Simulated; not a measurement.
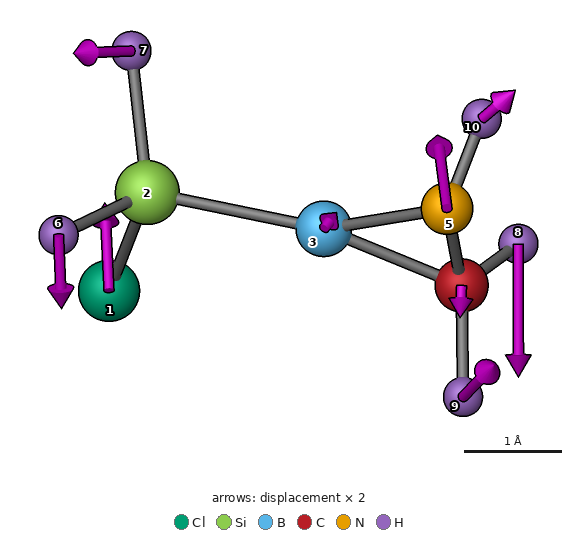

This is a relaxation of CH₅BClNSi (coarse preliminary run). The starting structure is drawn; purple arrows show the displacements, 2 times their true length. The two geometries are superimposed by the best rigid fit.

A ball-and-stick model, seen from a free direction.

The start comes from a force field.

All numbers below come from RKS PBE-D4/def2-SVP. (force threshold 0.03 eV/Å; at most 200 steps)

Question: What happened in the run?

Answer: The largest move after the best rigid fit is that of an H atom, 0.70 Å. Largest moves by element: H 0.70 Å, N 0.65 Å, Cl 0.51 Å, C 0.17 Å, B 0.14 Å, Si 0.05 Å. Some distances before and after: B–N 1.602 → 1.359 Å, C–N 1.351 → 1.466 Å, B–Si 1.921 → 1.990 Å, C–H 1.177 → 1.108 Å. Among the angles between lasting bonds that change: B–N–H 107.0° → 155.7°, C–N–H 110.6° → 135.9°, B–C–N 66.8° → 52.6°. Among other motions, torsion angles change about B–Si by about 45°. Over 18 accepted moves (20 points after the start) the energy falls by 1.424 eV. The largest force component goes from 5.1 to 0.016 eV/Å. The line search rejected the trial steps at points 10, 16 of the run, counted from 0. The forces were under the threshold at step 9 (counted from 0), but the run went on from there. The run took about 100 core-seconds on a shared host.

Hardware used: 4 threads of Arm Neoverse V1. The machine was shared, and the program was a development build.
